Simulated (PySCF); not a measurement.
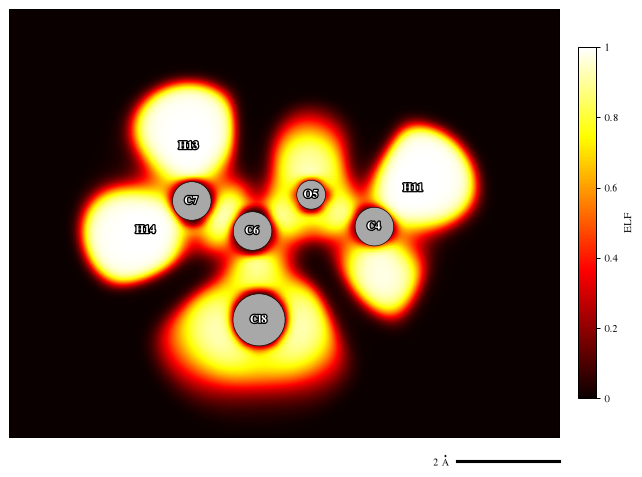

*C5H6ClFO (SMILES C=C(F)COC(=C)Cl). Electron localisation function on the plane of atoms H13, C7 and H14. Grey discs cover the atomic cores.*

Geometry: GFN2-xTB.

Method: WP04/pcSseg-1, SCF density, in a tetrahydrofuran solvent model, non-relativistic (PySCF 2.14.0).

Input

```
{"job": {"xc": "WP04", "basis": "pcSseg-1", "solvent": "tetrahydrofuran", "kind": "nmr", "pop": true}, "charge": 0, "multiplicity": 1}
C     -1.646922     0.161833    -0.986853
C     -1.591897     0.380650     0.310703
F     -2.551840     1.110357     0.924705
C     -0.561805    -0.093469     1.300000
O      0.536192    -0.746687     0.708325
C      1.410816    -0.056062    -0.048575
C      2.294242    -0.660808    -0.827876
Cl     1.378444     1.679838     0.065106
H     -0.893863    -0.423433    -1.479260
H     -2.444764     0.565649    -1.582764
H     -1.011909    -0.840386     1.963236
H     -0.240314     0.760894     1.912066
H      2.302733    -1.732355    -0.893104
H      3.020207    -0.106494    -1.387875
```

Run with:

```sh
OMP_NUM_THREADS=1 python ens_run.py task.json out
```

### Interpret the plot.

- The section cuts through C, O, Cl and H sites.
- C–C (1.32 Å): the ELF peaks at about 0.90 between the atoms: a multiple bond.
- C–O (1.35 Å): the ELF peaks at about 0.90 between the atoms: a polar covalent bond.
- C–Cl (1.74 Å): the ELF peaks at about 0.90 between the atoms: localised, covalent bonding.
- C–H (1.07 Å): the ELF climbs to about 1 towards the hydrogen, as it does in any bond to H: a covalent bond by its length.
- C–O (1.41 Å): the ELF peaks at about 0.90 between the atoms; a polar covalent bond.
- The ELF also peaks beside Cl8 and O5, away from the bonds: lone-pair regions.

Run time: the WP04/pcSseg-1 NMR shielding run behind this (14 atoms in its input) took 26 s (wall time) on one thread of AMD EPYC 7B13, with a peak memory of 0.89 GiB. The host was shared, so the time is rough.
